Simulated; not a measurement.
Single-point calculation, with input and output: Pb3AsP

System: Pb3AsP (Pm-3m, 5 atoms in the cell).
Method: DFT, r2SCAN, plane waves, PAW, no spin polarisation.

Figures and captions count atoms from 1; the log counts them from 0 in places.

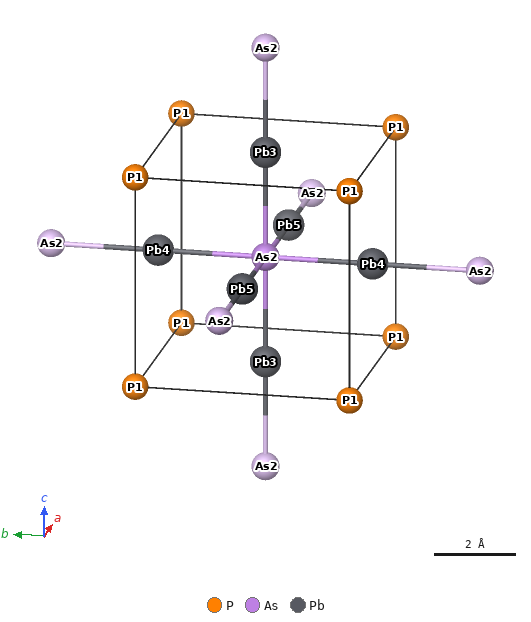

*The input geometry (ball-and-stick view of the cell of the calculation, seen at an oblique angle; neighbours outside the cell are drawn fainter; atoms are numbered from 1 in the order of the input).*

### The input
```yaml
crystal:
  lattice:
    - [5.481, 0.0, 0.0]
    - [0.0, 5.481, 0.0]
    - [0.0, 0.0, 5.481]
  atoms:
    - { symbol: P, position: [0.0, 0.0, 0.0] }
    - { symbol: As, position: [0.5, 0.5, 0.5] }
    - { symbol: Pb, position: [0.5, 0.5, 0.0] }
    - { symbol: Pb, position: [0.5, 0.0, 0.5] }
    - { symbol: Pb, position: [0.0, 0.5, 0.5] }
basis:
  ecutwfc: 500
  ecutrho_ratio: 8
kpoints:
  mp_grid: { grid: [5, 5, 5] }
hamiltonian:
  xc: r2scan
scf:
  occupations: { method: fermi_dirac, width: 0.15 }
output:
  forces: true
  eigenvalues: true
  stress: true
```

Machine: 2 threads of Intel Xeon (Sapphire Rapids), 64 GiB of memory available, shared host.

Launch command:
```bash
dft run input.yaml --threads 2 --pin off --max-ram 5120MiB --backend cpu --events-out ev --progress --plain --runs-dir out
```

### The program's output
```
band count auto-derived: 39 (N_el = 62.0; filled up to band 31; 38 by the electrons, moments and atoms)
Engine: dft, x86_64-unknown-linux-gnu
Pseudopotentials: kind: paw
Pseudopotential: P, paw, valence charge 5, recommended cutoff 500 eV (meta_gga), P.paw
Pseudopotential: As, paw, valence charge 15, recommended cutoff 500 eV (meta_gga), As.paw
Pseudopotential: Pb, paw, valence charge 14, recommended cutoff 500 eV (meta_gga), Pb.paw
Functional definition: r2SCAN
  parameter k0 = 0.174
  parameter k1 = 0.065
  parameter a1 = 4.9479
  exchange = r2scan_x(k0 = k0, k1 = k1, a1 = a1)
  correlation = r2scan_c
Crystal: 5 atoms, lattice volume = 164.657 Å³
Basis set: ecut = 500 eV, 4139 PW (Γ), exchange–correlation on 240×240×240 points (64 copies of the dense FFT grid, shifted against one another)
Bands: 39, of which v1, the nominal top of the filled ones, is band 31 counted from 1 (30 counted from 0)
Symmetry: 48 space group operations
Space group: Pm-3m (ITA 221), of the structure as read, at distance tolerance 5.5e-5 Å
k-points: 10 of 125
Non-local potential: P, projectors of the file, l = 0: 2, l = 1: 2, l = 2: 2
Non-local potential: As, projectors of the file, l = 0: 2, l = 1: 2, l = 2: 3, l = 3: 1
Non-local potential: Pb, projectors of the file, l = 0: 2, l = 1: 2, l = 2: 2, l = 3: 2
PAW form: soft (Blöchl's): semilocal exchange-correlation on the pseudo side does not see the compensation charge
PAW frozen core: P, regenerated for the run's functional (the file was generated under x = pbe(κ = 0.804, μ = 0.2195149727645171), c = pbe(β = 0.06672455060314922))
PAW frozen core: As, regenerated for the run's functional (the file was generated under x = pbe(κ = 0.804, μ = 0.2195149727645171), c = pbe(β = 0.06672455060314922))
PAW frozen core: Pb, regenerated for the run's functional (the file was generated under x = pbe(κ = 0.804, μ = 0.2195149727645171), c = pbe(β = 0.06672455060314922))
PAW one-centre angular grid: P, 302 points (default); XC on 160 Gauss nodes
PAW one-centre angular grid: As, 590 points (default); XC on 160 Gauss nodes
PAW one-centre angular grid: Pb, 590 points (default); XC on 160 Gauss nodes
Initial density: superposition of atomic densities (neutral atoms: chi_scale 0, normalization atom), corrected by the library's trained network
Initial wavefunctions: pseudopotential atomic-orbital guess
Functional: x = r2scan, c = r2scan; τ floored in thin density (d = 2e-4 eV/Å³)
SCF iter   1: F=—  HF=-41382.644479 eV  |F-HF|=—  |Δ(HF+E_count)|=         —  Δρ=6.15e-3  dr2=1.03e-1  dr2_τ=8.96e-3  ethr=1.77e-3  ⟨swp⟩=9.2  Hψ=2018  notcnv=0
preconditioner: auto → Kerker (q_TF=auto, 2.318 Å⁻¹)  [metal: Δε(μ)=0.016 eV  Ē_g=15.208 eV  σ=0.150 eV  W_gap=0.03  n_scr=32 (ndim 8)  ℏωp=20.9 eV  f_vac=0.000  D(μ)=2.78/eV (n_scr^D=18)]
SCF iter   2: F=—  HF=-41382.642668 eV  |F-HF|=—  |Δ(HF+E_count)|=   1.81e-3  Δρ=3.00e-3  dr2=2.72e-2  dr2_τ=3.97e-4  ethr=1.66e-4  ⟨swp⟩=2.0  Hψ=827  notcnv=0
SCF iter   3: F=—  HF=-41382.638953 eV  |F-HF|=—  |Δ(HF+E_count)|=   3.72e-3  Δρ=1.12e-3  dr2=5.31e-3  dr2_τ=4.52e-5  ethr=4.38e-5  ⟨swp⟩=2.2  Hψ=704  notcnv=0
SCF iter   4: F=—  HF=-41382.638623 eV  |F-HF|=—  |Δ(HF+E_count)|=   3.29e-4  Δρ=5.35e-4  dr2=6.72e-4  dr2_τ=8.86e-6  ethr=8.56e-6  ⟨swp⟩=2.0  Hψ=452  notcnv=0
SCF iter   5: F=—  HF=-41382.638839 eV  |F-HF|=—  |Δ(HF+E_count)|=   2.16e-4  Δρ=1.40e-4  dr2=4.61e-5  dr2_τ=1.09e-6  ethr=1.08e-6  ⟨swp⟩=2.0  Hψ=507  notcnv=0
SCF iter   6: F=—  HF=-41382.638818 eV  |F-HF|=—  |Δ(HF+E_count)|=   2.07e-5  Δρ=5.09e-5  dr2=1.04e-5  dr2_τ=2.81e-7  ethr=7.43e-8  ⟨swp⟩=2.0  Hψ=705  notcnv=0
SCF iter   7: F=—  HF=-41382.638818 eV  |F-HF|=—  |Δ(HF+E_count)|=   3.70e-7  Δρ=2.45e-5  dr2=1.91e-6  dr2_τ=2.55e-8  ethr=1.68e-8  ⟨swp⟩=2.0  Hψ=705  notcnv=0
SCF iter   8: F=—  HF=-41382.638818 eV  |F-HF|=—  |Δ(HF+E_count)|=   6.82e-7  Δρ=7.13e-6  dr2=1.49e-7  dr2_τ=1.83e-9  ethr=3.07e-9  ⟨swp⟩=2.1  Hψ=516  notcnv=0
SCF iter   9: F=-41382.638818 eV  HF=-41382.638818 eV  |F-HF|=8.54e-9  |Δ(HF+E_count)|=   1.02e-7  Δρ=2.40e-6  dr2=2.91e-8  dr2_τ=3.56e-10  ethr=1.61e-10  ⟨swp⟩=8.6  Hψ=1697  notcnv=0
SCF 1 converged in 9 iterations: F = -41382.638818 eV  dr2 = 2.91e-8
  greatest PAW one-centre occupation: 0.999 electrons in one spin orbital (limit 2), on the As atom at site 1 (counted from 0), in its partial waves of l = 2
SCF converged after 9 iterations
Free energy (F): -41382.638818 eV
Harris-Foulkes:  -41382.638818 eV  (|F-HF|=8.54e-9)
Internal energy: -41382.408454 eV  (E = F + TS)
E sigma→0 (E₀):  -41382.523636 eV
Entropy (-TS):   -0.230365 eV (-46.073 meV/atom)
Fermi energy:    7.224718 eV
--- Per-component energies (eV) ---
  E_band       = -566.554409
  E_kinetic    = 1031.348228
  E_local      = -6726.677454  (includes V_loc(G=0)·N_el)
  E_nonlocal   = 414.044354
  E_hartree    = 3033.082480
  E_xc         = -753.839069
  E_vxc        = -580.097179  (∫ρ·V_xc dr)
  E_paw        = -33720.385342  (= ΣΔE_a)
  E_vpaw       = -810.823679  (= ΣTr[D̂ρ^β])
  E_aug_tail   = -0.000005  (compensation charges beyond the density's cutoff)
  E_vtau       = 39.493095  (kinetic-family band-sum trace: ∫τ·v_τ [+ j·A + Jᵃ·Aᵃ] dr)
  E_ewald      = -4661.329903
  E_core_change = 1.348257  (= ΣΔE_core)
  E_smearing   = -0.230365  (= −TS)
  E_closure    = 0.000000  (closes the sum)
  Σ components = -41382.638818   (vs F -41382.638818, Δ=0.00e0)
--- Forces (eV/Å), atoms counted from 1 ---
  atom   1  P     -0.00000000     0.00000000     0.00000000
  atom   2  As     0.00000000    -0.00000000     0.00000000
  atom   3  Pb     0.00000000    -0.00000000     0.00000000
  atom   4  Pb     0.00000000    -0.00000000     0.00000000
  atom   5  Pb     0.00000000     0.00000000    -0.00000000
  max |Σ_I F_I| component: 2.59e-28 eV/Å
--- Stress (GPa, compression-positive) ---
        1.644769       0.000000       0.000000
        0.000000       1.644769       0.000000
        0.000000       0.000000       1.644769
  P = ⅓ Tr σ = 1.6448 GPa (16.448 kbar)
--- Band table (eV; the first three rows and the last of 10) ---
  k-point 0: bands = ["-29.0497", "-29.0497", "-29.0300", "-29.0300", "-29.0300", "-11.0156", "-10.6870", "-10.6870", "-10.6870", "-10.6555", "-10.6555", "-10.6082", "-10.6082", "-10.6041", "-10.6041", "-10.6041", "-10.5716", "-10.5138", "-10.5138", "-10.5138", "-5.7948", "-1.8450", "-0.6126", "-0.6126", "1.4509", "2.2974", "2.2974", "2.2974", "6.2349", "6.2349", "6.2349", "9.0447", "9.0447", "9.0447", "10.4502", "10.4502", "10.4502", "12.4793", "12.4793"]
  k-point 1: bands = ["-29.0497", "-29.0493", "-29.0300", "-29.0300", "-29.0300", "-10.9783", "-10.6850", "-10.6724", "-10.6724", "-10.6548", "-10.6483", "-10.6302", "-10.6081", "-10.6060", "-10.6043", "-10.6043", "-10.5782", "-10.5311", "-10.5311", "-10.5138", "-5.7155", "-1.9861", "-1.1143", "-0.5968", "0.9118", "2.4035", "2.4035", "3.8930", "6.1711", "6.1711", "6.5509", "8.5448", "8.7306", "8.7306", "9.7689", "10.0380", "10.0380", "12.7733", "12.9540"]
  k-point 2: bands = ["-29.0497", "-29.0487", "-29.0300", "-29.0299", "-29.0299", "-10.9023", "-10.6817", "-10.6817", "-10.6535", "-10.6351", "-10.6351", "-10.6317", "-10.6094", "-10.6080", "-10.6043", "-10.6043", "-10.5937", "-10.5731", "-10.5731", "-10.5138", "-5.5585", "-2.5400", "-1.2921", "-0.5708", "0.5230", "2.5981", "2.5981", "5.9710", "5.9710", "6.2422", "7.2462", "7.9819", "8.6808", "8.6808", "8.8860", "9.2573", "9.2573", "10.8498", "13.1708"]
  k-point 9: bands = ["-29.0482", "-29.0482", "-29.0298", "-29.0298", "-29.0298", "-10.7552", "-10.7215", "-10.7215", "-10.6571", "-10.6571", "-10.6481", "-10.6443", "-10.6064", "-10.5955", "-10.5955", "-10.5884", "-10.5884", "-10.5528", "-10.5528", "-10.5425", "-5.1190", "-1.9135", "-1.9135", "-1.8920", "-1.6652", "4.4823", "4.4823", "4.7266", "7.0691", "7.0691", "7.2629", "8.5592", "8.8350", "8.8350", "10.7617", "10.7617", "10.9922", "10.9922", "11.0118"]
```

### Summary

- outcome: converged
- space group (tolerance 0.01 Å): Pm-3m (221)
- electrons treated: 62
- free energy: −41382.6388 eV
- Fermi energy: 7.225 eV
- gap on the k-point mesh: none (metallic)
- pressure: 1.64 GPa
- largest force (length of the vector): under 0.001 eV/Å
- wall time: 6.1 s (CPU time 12 s)
- peak memory: 1.5 GiB

### Notes

Settings chosen away from the usual ones: basis.ecutrho_ratio set to 8; kpoints.mp_grid.grid set to [5, 5, 5] (from [8, 8, 8]). These settings are looser than, or depart from, a standard set-up, so the numbers are not reference values for this system. Spin–orbit coupling is left out, which matters for Pb.
